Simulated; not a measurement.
**Single-point calculation of Cd₃HgS₄**

System: Cd₃HgS₄ (P-43m, 8 atoms in the cell).
Method: DFT, PBE, plane waves, PAW, no spin polarisation.

The structure was made by a generator, so it may or may not be a known phase. Figures and captions count atoms from 1; the log counts them from 0 in places.

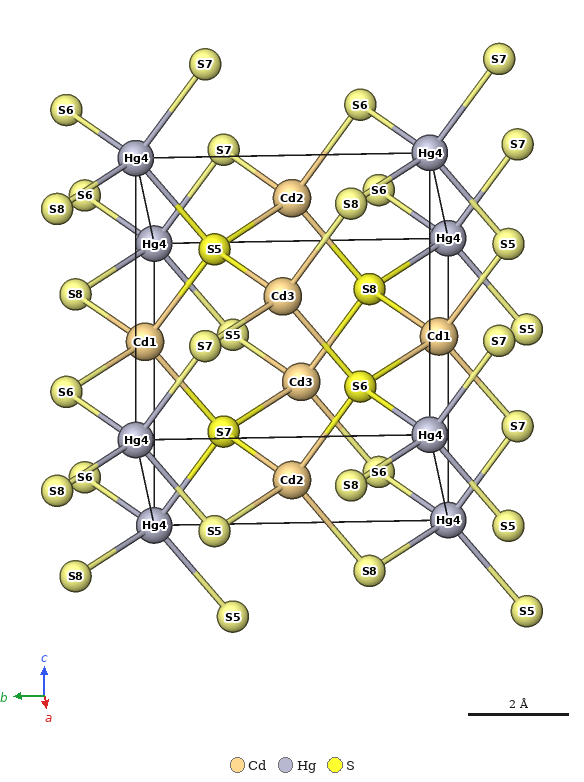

Figure 1. The structure as given in the input (ball-and-stick view of the cell of the calculation, seen at an oblique angle; neighbours outside the cell are drawn fainter; atoms are numbered from 1 in the order of the input). An atom can appear more than once, as a periodic image. Near neighbours in the periodic cell (some may lie outside the picture): Cd has 4 S at 2.57 Å; Hg has 4 S at 2.59 Å; S has 3 Cd at 2.57 Å and 1 Hg at 2.59 Å.

**Input**
```yaml
crystal:
  lattice:
    - [5.942191682, 0.0, 0.0]
    - [0.0, 5.942191682, 0.0]
    - [0.0, 0.0, 5.942191682]
  atoms:
    - { symbol: Cd, position: [0.5, 0.0, 0.5] }
    - { symbol: Cd, position: [0.5, 0.5, 0.0] }
    - { symbol: Cd, position: [0.0, 0.5, 0.5] }
    - { symbol: Hg, position: [0.0, 0.0, 0.0] }
    - { symbol: S, position: [0.2518945959, 0.7481054041, 0.7481054041] }
    - { symbol: S, position: [0.2518945959, 0.2518945959, 0.2518945959] }
    - { symbol: S, position: [0.7481054041, 0.7481054041, 0.2518945959] }
    - { symbol: S, position: [0.7481054041, 0.2518945959, 0.7481054041] }
basis:
  ecutwfc: 420
kpoints:
  mp_grid: { grid: [6, 6, 6] }
hamiltonian:
  xc: pbe
scf:
  occupations: { method: gaussian, width: 0.02 }
  mixing: { algorithm: anderson, beta: 0.2 }
output:
  forces: true
  eigenvalues: true
  stress: true
```

Run on 1 thread of AMD EPYC (Zen 3), 189 GiB of memory available, shared host.

Command:
```bash
dft run input.yaml --threads 1 --pin off --max-ram 2560MiB --backend cpu --events-out ev --progress --plain --runs-dir out
```

**The program's output**
```
Engine: dft, x86_64-unknown-linux-gnu
Pseudopotentials: kind: paw
Pseudopotential: Cd, paw, valence charge 20, recommended cutoff 420 eV (normal), Cd.paw
Pseudopotential: Hg, paw, valence charge 20, recommended cutoff 420 eV (normal), Hg.paw
Pseudopotential: S, paw, valence charge 6, recommended cutoff 420 eV (normal), S.paw
Functional definition: PBE
  parameter kappa = 0.804
  parameter beta = 0.06672455060314922
  exchange = pbe_x(kappa = kappa, mu = beta*pi^2/3)
  correlation = pbe_c(beta = beta)
Crystal: 8 atoms, lattice volume = 209.817 Å³
Basis set: ecut = 420 eV, 4067 PW (Γ), exchange–correlation on 80×80×80 points (8 copies of the dense FFT grid, shifted against one another)
Bands: 63, of which v1, the nominal top of the filled ones, is band 52 counted from 1 (51 counted from 0)
Symmetry: 24 space group operations
Space group: P-43m (ITA 215), of the structure as read, at distance tolerance 5.9e-5 Å
k-points: 20 of 216 (time reversal used)
Non-local potential: Cd, projectors of the file, l = 0: 3, l = 1: 2, l = 2: 2, l = 3: 1
Non-local potential: Hg, projectors of the file, l = 0: 3, l = 1: 2, l = 2: 2, l = 3: 1
Non-local potential: S, projectors of the file, l = 0: 2, l = 1: 2, l = 2: 2
PAW form: soft (Blöchl's): semilocal exchange-correlation on the pseudo side does not see the compensation charge
PAW one-centre angular grid: Cd, 590 points (default); XC on 64 Gauss nodes
PAW one-centre angular grid: Hg, 590 points (default); XC on 64 Gauss nodes
PAW one-centre angular grid: S, 110 points (default); XC on 64 Gauss nodes
Initial density: superposition of atomic densities (neutral atoms: chi_scale 0, normalization atom), corrected by the library's trained network
Initial wavefunctions: pseudopotential atomic-orbital guess
Functional: x = pbe(κ = 0.804, μ = 0.2195149727645171), c = pbe(β = 0.06672455060314922)
SCF iter   1: F=—  HF=-42189.276392 eV  |F-HF|=—  |Δ(HF+E_count)|=         —  Δρ=6.63e-4  dr2=1.21e-3  ethr=1.77e-3  ⟨swp⟩=6.9  Hψ=4676  notcnv=0  defer=4
preconditioner: auto → Resta (q_TF=auto, 2.427 Å⁻¹)  ε∞=4.9  [insulator: Δε(μ)=0.609 eV  Ē_g=11.056 eV  σ=0.020 eV  W_gap=1.00  n_scr=56 (ndim 8)  ℏωp=21.8 eV  f_vac=0.143  D(μ)=0.00/eV (n_scr^D=0)  ε∞_Penn≈4.9]
SCF iter   2: F=—  HF=-42189.279559 eV  |F-HF|=—  |Δ(HF+E_count)|=   3.17e-3  Δρ=5.06e-4  dr2=8.65e-4  ethr=1.16e-6  ⟨swp⟩=3.0  Hψ=2909  notcnv=0  defer=51  κ⁻¹=1.0e0(r=1)
SCF iter   3: F=—  HF=-42189.279562 eV  |F-HF|=—  |Δ(HF+E_count)|=   3.07e-6  Δρ=3.13e-4  dr2=2.76e-4  ethr=8.31e-7  ⟨swp⟩=2.0  Hψ=1303  notcnv=0  defer=2  κ⁻¹=7.9e-2(r=2)
automatic band count: iteration 3 solves 60 bands in place of 63: the levels show a gap, and the empty bands left out lie too high to hold charge; the band table lists the bands solved (type scf.n_extra_bands for more)
SCF iter   4: F=—  HF=-42189.279676 eV  |F-HF|=—  |Δ(HF+E_count)|=   1.14e-4  Δρ=1.50e-4  dr2=2.74e-5  ethr=2.66e-7  ⟨swp⟩=2.0  Hψ=1633  notcnv=0  defer=2  κ⁻¹=1.6e-4(r=3)
SCF iter   5: F=—  HF=-42189.279919 eV  |F-HF|=—  |Δ(HF+E_count)|=   2.43e-4  Δρ=4.49e-5  dr2=4.59e-6  ethr=2.64e-8  ⟨swp⟩=2.0  Hψ=1936  notcnv=0  defer=2  κ⁻¹=4.6e-6(r=4)
SCF iter   6: F=—  HF=-42189.279922 eV  |F-HF|=—  |Δ(HF+E_count)|=   2.74e-6  Δρ=3.01e-5  dr2=1.70e-6  ethr=4.41e-9  ⟨swp⟩=2.0  Hψ=1463  notcnv=0  defer=2  κ⁻¹=4.7e-6(r=5)
SCF iter   7: F=—  HF=-42189.279924 eV  |F-HF|=—  |Δ(HF+E_count)|=   2.79e-6  Δρ=1.57e-5  dr2=4.53e-7  ethr=1.64e-9  ⟨swp⟩=2.0  Hψ=1876  notcnv=0  defer=2  κ⁻¹=2.5e-7(r=6)
SCF iter   8: F=—  HF=-42189.279925 eV  |F-HF|=—  |Δ(HF+E_count)|=   5.62e-7  Δρ=1.04e-5  dr2=3.01e-7  ethr=4.35e-10  ⟨swp⟩=2.0  Hψ=1936  notcnv=0  defer=2  κ⁻¹=1.1e-8(r=7)
SCF iter   9: F=-42189.279925 eV  HF=-42189.279925 eV  |F-HF|=2.21e-8  |Δ(HF+E_count)|=   7.72e-8  Δρ=3.24e-6  dr2=1.31e-8  ethr=9.62e-11  ⟨swp⟩=5.3  Hψ=4774  notcnv=0
SCF 1 converged in 9 iterations: F = -42189.279925 eV  dr2 = 1.31e-8
  greatest PAW one-centre occupation: 1.000 electrons in one spin orbital (limit 2), on the Hg atom at site 3 (counted from 0), in its partial waves of l = 0
SCF converged after 9 iterations
Stability not checked: this state was not tested for a lower state beside it, because the mixer in use, unlike msr1, does not test its closes by its own steps (another_mixer; see scf.mixing.algorithm and scf.lower_state_search)
Free energy (F): -42189.279925 eV
Harris-Foulkes:  -42189.279925 eV  (|F-HF|=2.21e-8)
Internal energy: -42189.279925 eV  (E = F + TS)
E sigma→0 (E₀):  -42189.279925 eV
Fermi energy:    6.817407 eV
--- Per-component energies (eV) ---
  E_band       = -2075.804708
  E_kinetic    = 2540.516773
  E_local      = -15779.733067  (includes V_loc(G=0)·N_el)
  E_nonlocal   = 288.350153
  E_hartree    = 7114.906482
  E_xc         = -1136.366861
  E_vxc        = -1273.215709  (∫ρ·V_xc dr)
  E_paw        = -24596.019043  (= ΣΔE_a)
  E_vpaw       = -2081.535009  (= ΣTr[D̂ρ^β])
  E_aug_tail   = 0.001020  (compensation charges beyond the density's cutoff)
  E_ewald      = -10620.935381
  E_smearing   = -0.000000  (= −TS)
  E_closure    = -0.000000  (closes the sum)
  Σ components = -42189.279925   (vs F -42189.279925, Δ=0.00e0)
--- Forces (eV/Å), atoms counted from 1 ---
  atom   1  Cd    -0.00000000     0.00000000    -0.00000000
  atom   2  Cd    -0.00000000     0.00000000     0.00000000
  atom   3  Cd    -0.00000000     0.00000000    -0.00000000
  atom   4  Hg    -0.00000000    -0.00000000    -0.00000000
  atom   5  S      0.00343495    -0.00343495    -0.00343495
  atom   6  S      0.00343495     0.00343495     0.00343495
  atom   7  S     -0.00343495    -0.00343495     0.00343495
  atom   8  S     -0.00343495     0.00343495    -0.00343495
  max |Σ_I F_I| component: 3.38e-17 eV/Å
--- Stress (GPa, compression-positive) ---
        0.006169      -0.000000       0.000000
       -0.000000       0.006169       0.000000
       -0.000000      -0.000000       0.006169
  P = ⅓ Tr σ = 0.0062 GPa (0.062 kbar)
--- Band table (eV; the first three rows and the last of 20) ---
  k-point 0: bands = ["-107.1288", "-94.8260", "-94.8259", "-94.8259", "-55.8979", "-55.8979", "-55.8979", "-55.8978", "-55.8978", "-55.8978", "-55.8969", "-55.8969", "-55.8969", "-55.6041", "-55.6041", "-55.6041", "-5.7557", "-5.2211", "-5.2211", "-5.2211", "-1.0996", "-1.0996", "-1.0996", "-0.9868", "-0.8871", "-0.8871", "-0.8721", "-0.8721", "-0.8721", "-0.7223", "-0.7223", "-0.6779", "-0.5471", "-0.5471", "-0.5471", "0.7700", "0.7700", "0.7776", "0.7776", "0.7776", "2.1226", "2.7725", "2.7725", "4.6625", "4.6625", "4.6625", "4.7356", "4.7356", "4.7356", "6.5088", "6.5088", "6.5088", "7.1253", "9.9428", "10.1287", "10.1287", "10.1287", "10.8060", "10.8060", "12.9267"]
  k-point 1: bands = ["-107.1288", "-94.8260", "-94.8259", "-94.8259", "-55.8979", "-55.8979", "-55.8979", "-55.8978", "-55.8978", "-55.8978", "-55.8970", "-55.8970", "-55.8970", "-55.6041", "-55.6041", "-55.6041", "-5.7201", "-5.2562", "-5.2214", "-5.2214", "-1.0894", "-1.0888", "-1.0888", "-0.9668", "-0.9022", "-0.8958", "-0.8958", "-0.8890", "-0.8441", "-0.7357", "-0.7218", "-0.6861", "-0.5957", "-0.5375", "-0.5375", "0.6753", "0.7800", "0.7929", "0.7929", "0.8116", "2.2003", "2.7534", "2.9434", "4.5999", "4.5999", "4.6233", "4.6541", "4.8113", "4.8113", "5.8435", "6.3672", "6.3672", "7.8429", "10.0584", "10.2164", "10.4375", "10.4375", "10.8844", "10.9798", "12.5736"]
  k-point 2: bands = ["-107.1288", "-94.8260", "-94.8259", "-94.8259", "-55.8979", "-55.8979", "-55.8979", "-55.8978", "-55.8978", "-55.8978", "-55.8970", "-55.8970", "-55.8970", "-55.6041", "-55.6041", "-55.6041", "-5.6227", "-5.3527", "-5.2221", "-5.2221", "-1.0594", "-1.0594", "-1.0515", "-0.9464", "-0.9464", "-0.9281", "-0.9126", "-0.9017", "-0.8002", "-0.7668", "-0.7223", "-0.7081", "-0.6959", "-0.5239", "-0.5239", "0.5825", "0.8008", "0.8186", "0.8265", "0.8265", "2.2889", "2.7132", "3.4402", "4.4272", "4.4272", "4.4885", "4.5495", "5.0241", "5.1015", "5.1015", "6.0058", "6.0058", "8.7795", "10.0903", "10.5281", "11.1140", "11.2344", "11.2344", "11.3671", "11.8794"]
  k-point 19: bands = ["-107.1288", "-94.8260", "-94.8260", "-94.8260", "-55.8980", "-55.8980", "-55.8980", "-55.8977", "-55.8977", "-55.8977", "-55.8972", "-55.8969", "-55.8969", "-55.6041", "-55.6041", "-55.6041", "-5.3811", "-5.3385", "-5.3385", "-5.3385", "-1.0688", "-1.0688", "-1.0688", "-1.0178", "-1.0178", "-0.8455", "-0.8455", "-0.8455", "-0.7203", "-0.7203", "-0.7203", "-0.6238", "-0.6238", "-0.6238", "-0.4309", "0.8004", "0.8004", "0.8004", "0.8797", "0.8797", "1.7769", "2.2872", "2.2872", "2.2872", "5.6861", "5.6861", "5.6861", "5.7194", "5.7194", "5.9092", "5.9092", "5.9092", "8.3689", "9.3412", "9.3412", "9.3412", "13.3596", "13.3596", "13.3596", "13.4322"]
```

**Summary**

- outcome: converged
- space group (tolerance 0.01 Å): P-43m (215)
- electrons treated: 104
- free energy: −42189.2799 eV
- Fermi energy: 6.817 eV
- gap on the k-point mesh: 0.62 eV
- pressure: 0.01 GPa
- largest force (length of the vector): 0.006 eV/Å
- wall time: 44 s
- peak memory: 0.53 GiB

**Remarks**

Settings chosen away from the usual ones: scf.mixing.algorithm set to anderson; scf.mixing.beta set to 0.2. Spin–orbit coupling is left out, which matters for Hg.
